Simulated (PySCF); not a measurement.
```xyz
3
charge 0, multiplicity 1
Lr   -0.0025   -0.7991    0.0000
S     2.2515   -1.2933    0.0000
I    -0.5640    1.9703    0.0000
```

Describe the molecule in this file.

Formula LrSI. The point group is Cs. Coordination: 1 Lr bent.

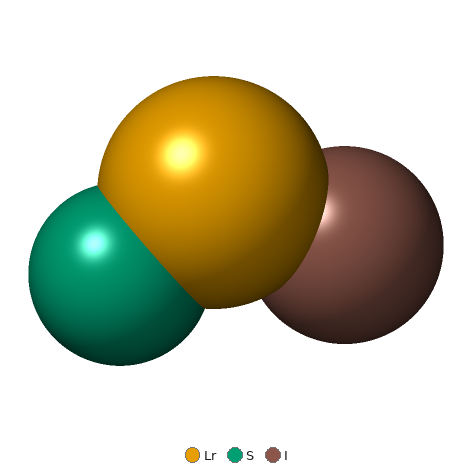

The search tried a few shapes and spins; others may lie lower.

The picture comes from a calculation with PySCF.

Run time: the PySCF run behind this (3 atoms in its input) took 1.7 min (wall time) on 4 threads of Arm Neoverse V1. The host was shared with other jobs.
